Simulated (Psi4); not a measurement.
# CH3NO (formaldoxime): HF/aug-cc-pVTZ (density fitting, sweep point 11)

What is the vertical singlet–triplet gap of CH3NO (formaldoxime) at HF/aug-cc-pVTZ (density fitting, sweep point 11)? The job is set up through a Python script.

Program for the calculation: Psi4 1.11.

**1. Starting point**

CH3NO has 6 atoms, charge 0, and is taken as a singlet. SMILES: `C=NO`. The coordinates come from a PBE0-D4/def2-TZVP relaxation. This is one conformer, not always the lowest.

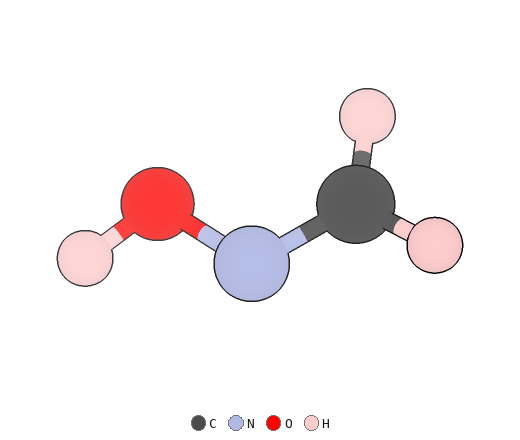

Viewed from a chosen angle; carbon dark grey, nitrogen light blue, oxygen red, hydrogen pink.

**2. A single-point energy at HF/aug-cc-pVTZ (density fitting, sweep point 11)**

run.py

```python
import psi4

psi4.set_memory('1600 MB')
psi4.set_num_threads(1)
psi4.core.set_output_file('psi4.out', False)

mol = psi4.geometry("""
C     -1.21218372     0.51978807    -1.00060998
N     -0.11408277    -1.11191485     0.35141347
O      2.06375100    -0.17787992     1.43212894
H     -2.94383425    -0.06939074    -1.91880901
H     -0.48499821     2.42869491    -1.25281283
H      2.69132905    -1.58931636     2.38867051
units bohr
symmetry c1
""")

options = {'puream': True, 'scf_type': 'df'}
psi4.set_options(options)

energy_value = psi4.energy('scf/aug-cc-pVTZ', molecule=mol)
print(f'scf/aug-cc-pVTZ energy: {energy_value:.10f} Eh')
```

Launch:

```
$ python run.py
```

psi4.out:

```text
[...]
  Running in c1 symmetry.
[...]
  Nuclear repulsion =   71.337756230480039
[...]
  Multiplicity = 1
[...]
  Nalpha       = 12
  Nbeta        = 12
[...]
    Number of basis functions: 207
[...]
   @DF-RHF iter   1:  -168.84449695102214   -7.87641e-01   1.77781e-03 DIIS/ADIIS
[...]
   @DF-RHF iter   9:  -168.91480799015235   -3.79976e-08   2.41335e-07 DIIS
[...]
    Orbital Energies [Eh]
    ---------------------
    Doubly Occupied:
       1A    -20.605594     2A    -15.634796     3A    -11.272752
       4A     -1.442589     5A     -1.161005     6A     -0.829255
       7A     -0.730240     8A     -0.661382     9A     -0.603493
      10A     -0.594407    11A     -0.449985    12A     -0.405678
[...]
  @DF-RHF Final Energy:  -168.91480799015235
   => Energetics <=
    Nuclear Repulsion Energy =             71.3377562304800392
    One-Electron Energy =                -371.7227993066065324
    Two-Electron Energy =                 131.4702350859741671
    Total Energy =                       -168.9148079901523545
[...]
 Multipole Moments:
 ------------------------------------------------------------------------------------
     Multipole            Electronic (a.u.)      Nuclear  (a.u.)        Total (a.u.)
 ------------------------------------------------------------------------------------
 L = 1.  Multiply by 2.5417464519 to convert [e a0] to [Debye]
 Dipole X            :          0.7660423           -0.8937618           -0.1277195
 Dipole Y            :         -0.6381846            0.7604033            0.1222187
 Dipole Z            :          0.7512159           -0.8825308           -0.1313149
 Magnitude           :                                                    0.2202119
[...]
```

On the terminal:

```text
scf/aug-cc-pVTZ energy: -168.9148079902 Eh
```

It took 5.1 s on 1 thread of Intel Xeon at 2.70GHz, shared host; peak memory 0.39 GiB.

**3. The triplet at the same level**

job.py

```python
import psi4

psi4.set_memory(1600000000)
psi4.set_num_threads(1)
psi4.set_output_file('psi4.out', False)

mol = psi4.geometry("""
0 3
C     -1.21218372     0.51978807    -1.00060998
N     -0.11408277    -1.11191485     0.35141347
O      2.06375100    -0.17787992     1.43212894
H     -2.94383425    -0.06939074    -1.91880901
H     -0.48499821     2.42869491    -1.25281283
H      2.69132905    -1.58931636     2.38867051
units bohr
symmetry c1
""")

psi4.set_options({
    'basis': 'aug-cc-pVTZ',
    'reference': 'uhf',
    'puream': True,
    'scf_type': 'df',
    'maxiter': 100,
})

energy_value = psi4.energy("hf", molecule=mol)
print(f'hf energy: {energy_value:.10f} Eh')
for k, v in sorted(psi4.core.scalar_variables().items()):
    print(f'{k:45s} {v:18.10f}')
```

Launch:

```
$ python job.py
```

psi4.out:

```text
[...]
  Running in c1 symmetry.
[...]
  Nuclear repulsion =   71.337756230480039
[...]
  Multiplicity = 3
[...]
  Nalpha       = 13
  Nbeta        = 11
[...]
    Number of basis functions: 207
[...]
   @DF-UHF iter   1:  -168.63787190546518   -5.81016e-01   2.08202e-03 DIIS/ADIIS
[...]
   @DF-UHF iter  11:  -168.75524013558530   -1.65166e-07   5.23558e-07 DIIS
[...]
   @S^2 Observed:                2.023188378E+00
[...]
    Orbital Energies [Eh]
    ---------------------
    Alpha Occupied:
       1A    -20.644985     2A    -15.678720     3A    -11.228291
       4A     -1.489373     5A     -1.205178     6A     -0.877732
       7A     -0.781738     8A     -0.686731     9A     -0.685677
      10A     -0.604535    11A     -0.532769    12A     -0.499390
      13A     -0.252087
    Alpha Virtual:
      14A      0.025879    15A      0.041735    16A      0.048904
      17A      0.087879    18A      0.098129    19A      0.117591
      20A      0.131596    21A      0.150250    22A      0.152898
      23A      0.157761    24A      0.169825    25A      0.182527
[...]
  @DF-UHF Final Energy:  -168.75524013558530
   => Energetics <=
    Nuclear Repulsion Energy =             71.3377562304800392
    One-Electron Energy =                -371.2985496370258716
    Two-Electron Energy =                 131.2055532709605075
    Total Energy =                       -168.7552401355852965
  UHF NO Occupations:
  HONO-2 :   11  A 1.9939957
  HONO-1 :   12  A 1.0000000
[...]
 Multipole Moments:
 ------------------------------------------------------------------------------------
     Multipole            Electronic (a.u.)      Nuclear  (a.u.)        Total (a.u.)
 ------------------------------------------------------------------------------------
 L = 1.  Multiply by 2.5417464519 to convert [e a0] to [Debye]
 Dipole X            :          1.1826205           -0.8937618            0.2888587
 Dipole Y            :         -1.3680673            0.7604033           -0.6076640
 Dipole Z            :          1.3067250           -0.8825308            0.4241942
 Magnitude           :                                                    0.7953839
[...]
```

Standard output:

```text
hf energy: -168.7552401356 Eh
CURRENT ENERGY                                   -168.7552401356
CURRENT REFERENCE ENERGY                         -168.7552401356
DD SOLVATION ENERGY                                 0.0000000000
HF KINETIC ENERGY                                 168.8748578146
HF POTENTIAL ENERGY                              -337.6300979502
HF TOTAL ENERGY                                  -168.7552401356
HF VIRIAL RATIO                                     1.9992916786
NUCLEAR REPULSION ENERGY                           71.3377562305
ONE-ELECTRON ENERGY                              -371.2985496370
PCM POLARIZATION ENERGY                             0.0000000000
PE ENERGY                                           0.0000000000
SCF ITERATION ENERGY                             -168.7552401356
SCF ITERATIONS                                     11.0000000000
SCF TOTAL ENERGY                                 -168.7552401356
TWO-ELECTRON ENERGY                               131.2055532710
```

It took 6 s on 1 thread of Intel Xeon at 2.70GHz, shared host; peak memory 0.39 GiB.

**4. Results**

At HF/aug-cc-pVTZ (density fitting, sweep point 11):

| quantity | value |
| --- | --- |
| singlet: total energy | -168.91481 Eh |
| singlet: dipole moment | 0.56 D |
| singlet: HOMO energy | -11.04 eV |
| singlet: LUMO energy | 0.84 eV |
| singlet: HOMO–LUMO gap | 11.88 eV |
| triplet: total energy | -168.75524 Eh |
| triplet: dipole moment | 2.02 D |
| triplet: HOMO energy (highest over α and β) | -6.86 eV |
| triplet: LUMO energy (lowest over α and β) | 0.04 eV |
| triplet: ⟨S²⟩ | 2.023 |
| vertical energy of the triplet above the singlet | 4.342 eV |

What this shows: At this shape the triplet lies 4.34 eV (100 kcal/mol) above the singlet.
